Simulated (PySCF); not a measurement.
**C₆H₆N₂: runs on many settings**

Aim: see how C₆H₆N₂ (`C#CCn1cccn1`) answers to the choice of functional, basis, grid and SCF options.

Programs: PySCF 2.14.0, with density-fitted response routines of our own. Each step states its level of theory. These are calculated values for one molecule, in the gas phase or a continuum, unless marked as measured. Atoms count from 0, in the outputs and in this text.

### 1 The starting structure

14 atoms, charge 0, multiplicity 1; geometry from: GFN2-xTB.

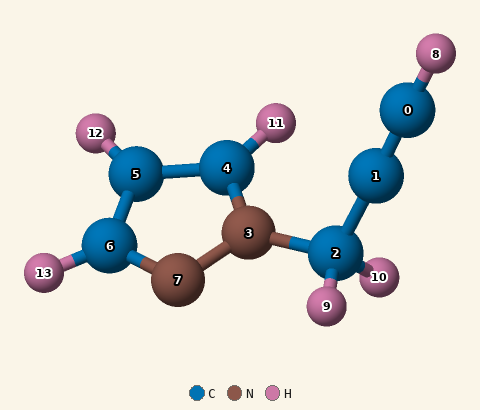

The starting geometry (carbon blue, nitrogen brown, hydrogen pink), atoms numbered.

### 2 TDDFT and polarisability: PBE0/pcseg-1 in acetonitrile

What the job is given:

```
{"job": {"kind": "uv", "xc": "PBE0", "basis": "pcseg-1", "solvent": "acetonitrile", "nstates": 6, "ntriplets": 5, "tda": false}, "charge": 0, "multiplicity": 1}
C     -2.974798     0.738343     0.125123
C     -2.123113    -0.091127    -0.007234
C     -1.052412    -1.062264    -0.144091
N      0.239733    -0.423800    -0.132086
C      0.743956     0.393946     0.812931
C      2.003725     0.751848     0.393796
C      2.166652     0.089145    -0.829873
N      1.092068    -0.613337    -1.131712
H     -3.736361     1.451910     0.231349
H     -1.138672    -1.585747    -1.101114
H     -1.118801    -1.794571     0.672181
H      0.182834     0.657863     1.686685
H      2.702778     1.392259     0.890757
H      3.011734     0.095059    -1.488878
```

Level: TDDFT PBE0/pcseg-1, vertical, IEF-PCM acetonitrile (non-equilibrium linear response), core orbitals frozen in the response.

Launch:

```sh
OMP_NUM_THREADS=1 python probes_run.py task.json out
```

This one command runs all jobs of the session in turn.

The log of the run:

```text
coarse grid: 12360 points
cycle   1  E = -341.0892700157  dE =  1.593e+00  |g| = 4.636e-01  |ddm| = 4.261e+00
cycle   2  E = -341.0376062070  dE =  5.166e-02  |g| = 6.783e-01  |ddm| = 1.081e+00
cycle   3  E = -341.1395981872  dE = -1.020e-01  |g| = 1.100e-01  |ddm| = 6.464e-01
cycle   4  E = -341.1421423258  dE = -2.544e-03  |g| = 4.388e-02  |ddm| = 1.326e-01
cycle   5  E = -341.1425487723  dE = -4.064e-04  |g| = 1.782e-02  |ddm| = 4.355e-02
cycle   6  E = -341.1426202772  dE = -7.150e-05  |g| = 3.961e-03  |ddm| = 1.669e-02
cycle   7  E = -341.1426238260  dE = -3.549e-06  |g| = 1.125e-03  |ddm| = 4.040e-03
final grid: 121464 points
cycle   8  E = -341.1885756193  dE = -3.186e-05  |g| = 6.223e-03  |ddm| = 3.892e-02
cycle   9  E = -341.1885735847  dE =  2.035e-06  |g| = 7.192e-03  |ddm| = 1.435e-02
cycle  10  E = -341.1885854109  dE = -1.183e-05  |g| = 1.616e-03  |ddm| = 7.477e-03
cycle  11  E = -341.1885860190  dE = -6.081e-07  |g| = 2.233e-04  |ddm| = 1.522e-03
cycle  12  E = -341.1885860278  dE = -8.817e-09  |g| = 1.093e-04  |ddm| = 2.625e-04
cycle  13  E = -341.1885860304  dE = -2.546e-09  |g| = 3.843e-05  |ddm| = 1.081e-04
cycle  14  E = -341.1885860307  dE = -3.355e-10  |g| = 1.257e-05  |ddm| = 3.907e-05
converged SCF energy = -341.1885860307

Static polarisability (au): isotropic 87.511, principal 58.960 86.946 116.627

Singlet excitations
state   eV       nm        f      main configurations
  1   6.5589    189.0   0.10369   H-1->L 0.51, H-2->L+1 0.13, H->L 0.11
  2   6.6868    185.4   0.07120   H->L 0.30, H-2->L+1 0.28, H-2->L 0.19
  3   6.8642    180.6   0.04039   H->L 0.43, H-1->L 0.22, H-2->L+1 0.13
  4   7.0846    175.0   0.00849   H-4->L 0.69
  5   7.1485    173.4   0.01189   H-1->L+1 0.35, H-2->L+2 0.16, H-3->L+1 0.11
  6   7.1800    172.7   0.01059   H-1->L+2 0.32, H-3->L+2 0.31, H-3->L 0.11

Triplet excitations (Tamm-Dancoff, eV): 4.8052 5.2998 5.4979 5.9831 6.0773
```

Run time: 33 s. Hardware: 1 thread of Arm Neoverse N1, shared host; peak memory 0.78 GiB.

Frontier orbitals and where they lie:

```
orbital     eV                      atoms
 HOMO−3  -8.57           C0 43 %, C1 41 %
 HOMO−2  -8.29           C0 46 %, C1 37 %
 HOMO−1  -7.50   C6 33 %, N3 27 %, N7 9 %
   HOMO  -7.43  C5 38 %, C4 28 %, N7 26 %
   LUMO   0.18  C4 26 %, N7 20 %, N3 17 %
 LUMO+1   0.78  C0 35 %, C1 28 %, N3 10 %
 LUMO+2   1.08  C0 39 %, C1 36 %, H10 8 %
```

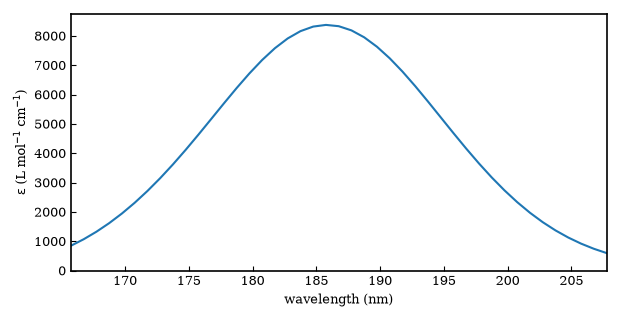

Absorption spectrum: each of the 6 states is a Gaussian band of 0.4 eV half-width at 1/e. Beyond the last state computed it falls off for lack of states.

Further results of this job:

```
           property  computed
  dipole moment (D)      2.79
polarisability (Å³)     12.97
 HOMO–LUMO gap (eV)      7.61
      −ε(HOMO) (eV)      7.43
```

### 3 NMR shieldings: revPBE/pcSseg-0

Settings changed since step 2:

```diff
@@ -1,2 +1,2 @@
-{"job": {"kind": "uv", "xc": "PBE0", "basis": "pcseg-1", "solvent": "acetonitrile", "nstates": 6, "ntriplets": 5, "tda": false}, "charge": 0, "multiplicity": 1}
+{"job": {"kind": "nmr", "xc": "revPBE", "basis": "pcSseg-0", "pop": false}, "charge": 0, "multiplicity": 1}
 C     -2.974798     0.738343     0.125123
```

Method: GIAO revPBE/pcSseg-0 NMR shielding, non-relativistic, gas phase.

The log of the run:

```text
coarse grid: 12360 points
cycle   1  E = -340.7681802113  dE =  1.278e+00  |g| = 4.833e-01  |ddm| = 4.335e+00
cycle   2  E = -340.5892261739  dE =  1.790e-01  |g| = 9.939e-01  |ddm| = 1.797e+00
cycle   3  E = -340.8155028765  dE = -2.263e-01  |g| = 2.324e-01  |ddm| = 1.240e+00
cycle   4  E = -340.8274599778  dE = -1.196e-02  |g| = 1.036e-01  |ddm| = 3.158e-01
cycle   5  E = -340.8296706288  dE = -2.211e-03  |g| = 4.157e-02  |ddm| = 1.147e-01
cycle   6  E = -340.8300886511  dE = -4.180e-04  |g| = 1.064e-02  |ddm| = 4.878e-02
cycle   7  E = -340.8301161218  dE = -2.747e-05  |g| = 2.204e-03  |ddm| = 1.202e-02
cycle   8  E = -340.8301168931  dE = -7.713e-07  |g| = 1.291e-03  |ddm| = 4.036e-03
final grid: 121464 points
cycle   9  E = -340.7956420086  dE = -2.769e-05  |g| = 6.226e-03  |ddm| = 2.943e-02
cycle  10  E = -340.7956293962  dE =  1.261e-05  |g| = 9.377e-03  |ddm| = 1.784e-02
cycle  11  E = -340.7956489466  dE = -1.955e-05  |g| = 3.770e-03  |ddm| = 1.344e-02
cycle  12  E = -340.7956523739  dE = -3.427e-06  |g| = 4.401e-04  |ddm| = 4.383e-03
cycle  13  E = -340.7956524116  dE = -3.770e-08  |g| = 2.359e-04  |ddm| = 6.146e-04
cycle  14  E = -340.7956524246  dE = -1.302e-08  |g| = 6.811e-05  |ddm| = 2.613e-04
cycle  15  E = -340.7956524257  dE = -1.045e-09  |g| = 2.170e-05  |ddm| = 8.382e-05
cycle  16  E = -340.7956524258  dE = -1.132e-10  |g| = 6.570e-06  |ddm| = 2.810e-05
converged SCF energy = -340.7956524258

GIAO shielding tensors (ppm)
atom      isotropic    diamagn.    paramagn.     s11        s22        s33       span
  0 C      110.137     268.668    -158.531     41.887     45.817    242.707    200.820
  1 C      108.005     280.138    -172.133     12.442     18.312    293.262    280.821
  2 C      144.360     234.432     -90.072    120.109    132.965    180.005     59.895
  3 N       48.222     337.176    -288.954    -56.716     73.095    128.286    185.003
  4 C       58.638     255.882    -197.243    -12.327     47.592    140.650    152.977
  5 C       75.092     263.912    -188.820      4.572     61.864    158.841    154.269
  6 C       48.689     258.308    -209.619    -32.677     46.338    132.406    165.083
  7 N      -86.603     320.761    -407.364   -325.416    -72.973    138.580    463.996
  8 H       31.334      30.958       0.377     26.853     27.237     39.914     13.061
  9 H       28.043      26.665       1.378     22.686     28.685     32.757     10.071
 10 H       28.278      26.685       1.593     23.870     27.410     33.553      9.684
 11 H       26.028      31.831      -5.802     23.680     25.649     28.756      5.075
 12 H       27.057      30.870      -3.813     25.445     26.630     29.096      3.651
 13 H       26.188      30.284      -4.096     24.575     26.351     27.639      3.063
```

Run time: 24 s. Hardware: 1 thread of Arm Neoverse N1, shared host; peak memory 0.52 GiB.

Shifts follow as δ = σ(reference) − σ, with reference shieldings (ppm) from runs at the same level and on the same kind of geometry: 1H TMS 33.27, 13C TMS 191.0, 15N NH3 264.3. The references are single molecules in the gas phase, so shifts against H2O, NH3, PH3, H3PO4 or CFCl3 are not on the usual liquid scales and can be off by tens of ppm. Atoms listed in one row are averaged.

```
  atoms                                         environment  σ (ppm)  δ (ppm)
     C6                 aromatic CH next to a ring nitrogen     48.7    142.3
     C4                 aromatic CH next to a ring nitrogen     58.6    132.4
     C5                                         aromatic CH     75.1    115.9
     C1                                       alkyne carbon    108.0     83.0
     C0                              terminal alkyne carbon    110.1     80.9
     C2                     propargylic sp3 CH2 bonded to N    144.4     46.6
    H11  hydrogen on an aromatic CH next to a ring nitrogen    26.03     7.24
    H13  hydrogen on an aromatic CH next to a ring nitrogen    26.19     7.08
    H12                          hydrogen on an aromatic CH    27.06     6.21
H9, H10       hydrogen on a propargylic sp3 CH2 bonded to N    28.16     5.11
     H8                hydrogen on a terminal alkyne carbon    31.33     1.94
     N7                  pyridine-type nitrogen of an azole    -86.6    350.9
     N3                          pyrrole-type ring nitrogen     48.2    216.1
```

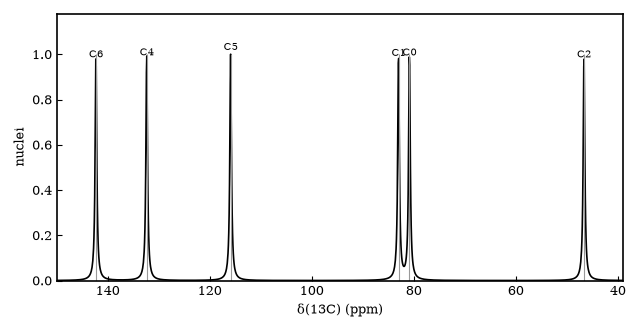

13C lines at the computed shifts, without couplings. Lines are broadened to a width of 0.38 ppm (Lorentzian).

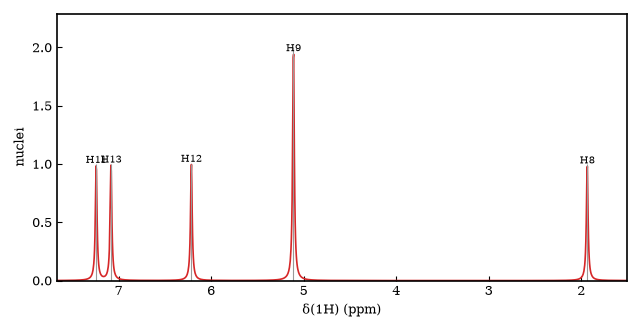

1H lines at the computed shifts, without couplings. Lines are broadened to a width of 0.02 ppm (Lorentzian).

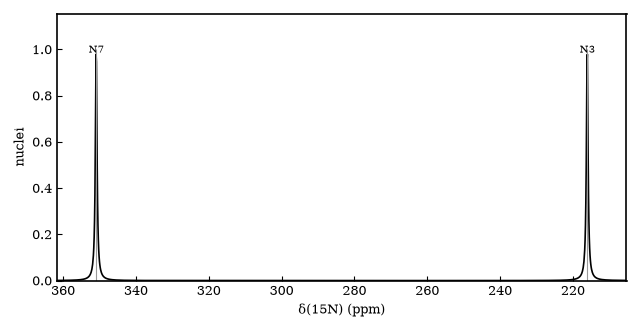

15N lines at the computed shifts, without couplings. Lines are broadened to a width of 0.54 ppm (Lorentzian).

Ring of atoms N3, C4, C5, C6, N7: NICS(0) -13.2, NICS(1) -12.5, NICS(1)zz -28.9 ppm (means of both faces).

Orbitals, density, ELF and potential are computed afterwards from the orbital file.

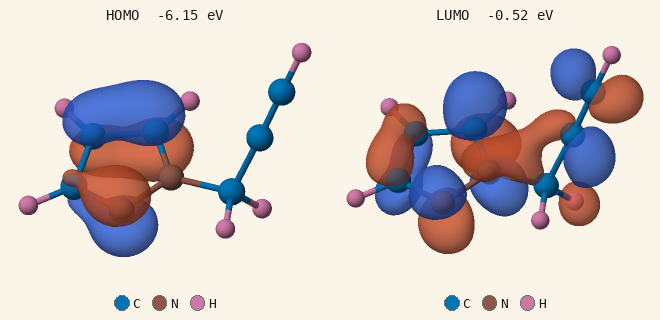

Frontier orbitals at revPBE/pcSseg-0; each surface holds 70 % of the orbital's density, blue and red mark the sign.

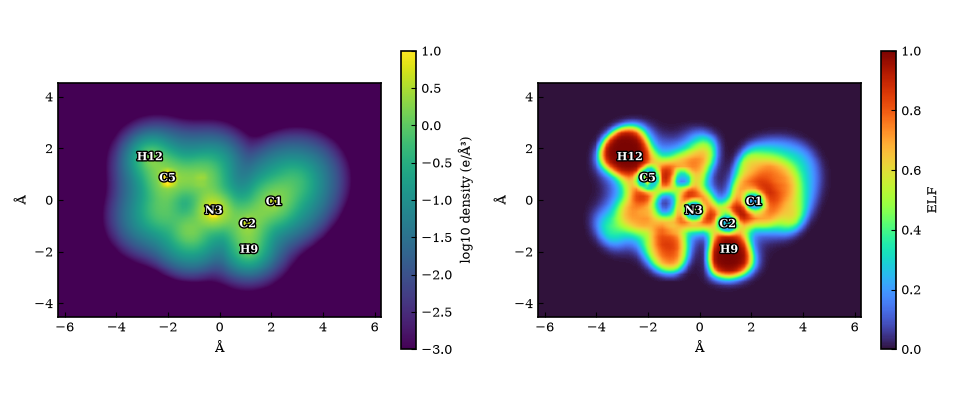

Density (left) and ELF (right) in a plane through or near 6 of the atoms.

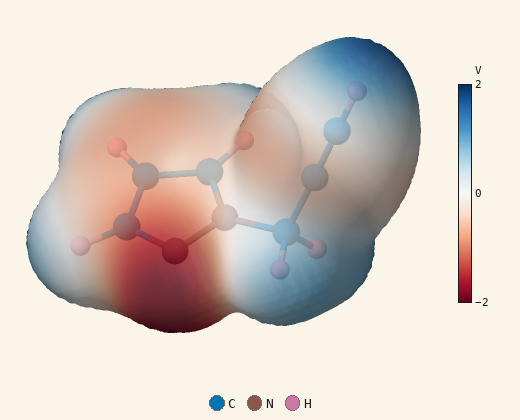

The potential that a unit positive charge feels on the 0.002 e/bohr³ surface, from -2.00 V near N7 to 1.50 V near H8.

[end of part 1 of 2]
